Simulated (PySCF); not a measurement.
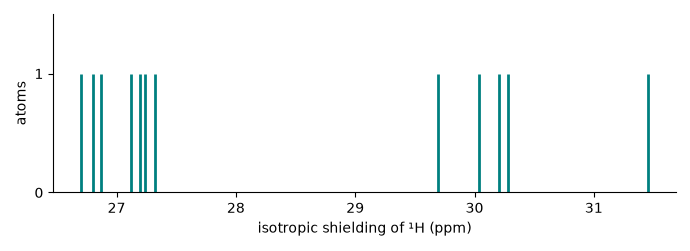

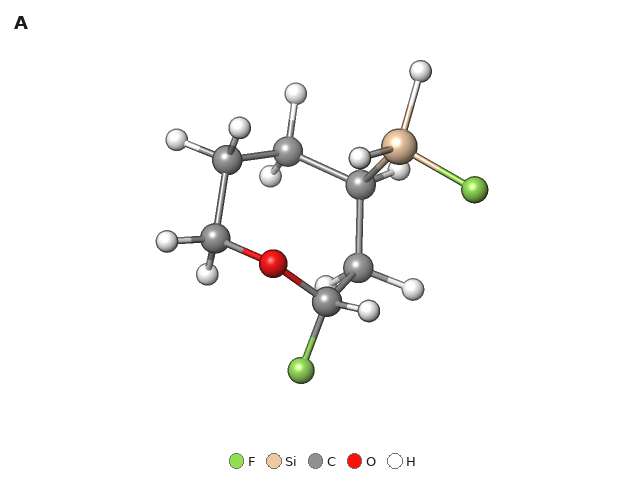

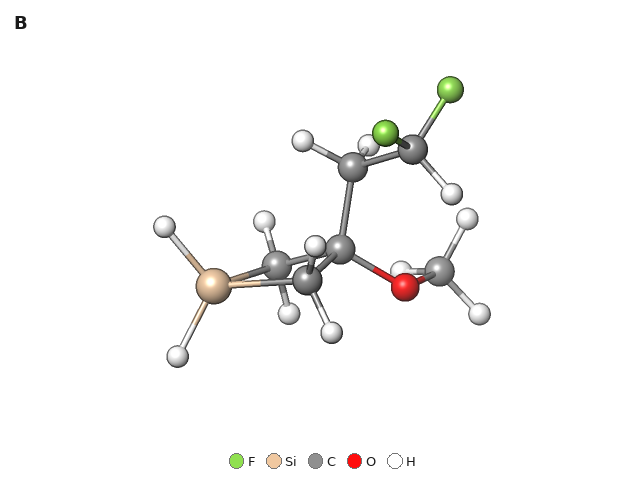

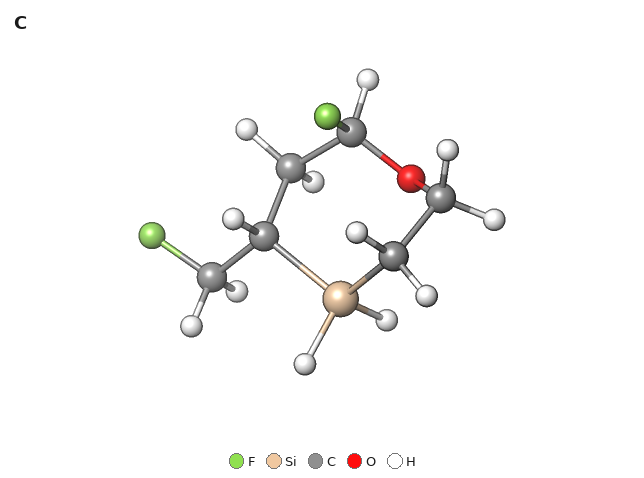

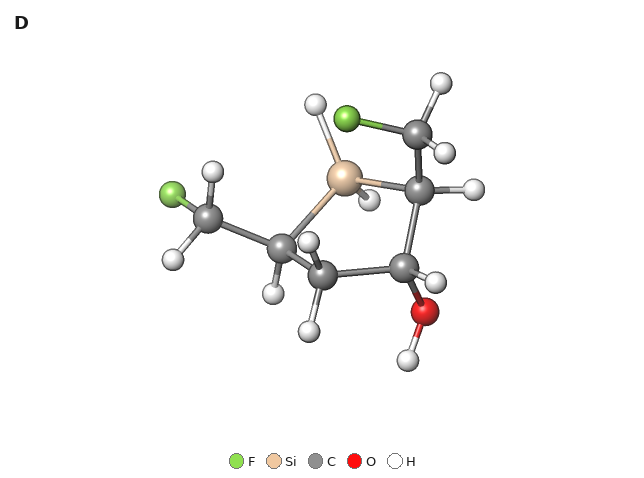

The sticks are computed shieldings of one of the molecules, for one fixed geometry (GFN2-xTB) with near-equal lines merged to their mean. Low shielding means a high chemical shift. Method: GIAO PBE0/pcSseg-1 NMR shielding, non-relativistic, gas phase (PySCF 2.14.0).

Match the spectrum to a structure.

D, `O[C@@H]1C[C@@H](CF)[SiH2][C@H]1CF`. Its 12 H atoms give lines at 26.71, 26.80, 26.87, 27.12, 27.19, 27.23, 27.33, 29.69, 30.04, 30.21, 30.28, 31.45 ppm.

The geometry is semi-empirical. Around Si such bond lengths and angles can be off by a tenth of an ångström or more and by several degrees, and values that hang on the shape move with them.

Run times: 4 timed runs behind this (PBE0/pcSseg-1 NMR shielding; inputs of 22 atoms) needed 2.6 to 3.1 min of wall time each, on one thread of Intel Xeon at 2.5 GHz. The hosts were shared, so the times are rough.
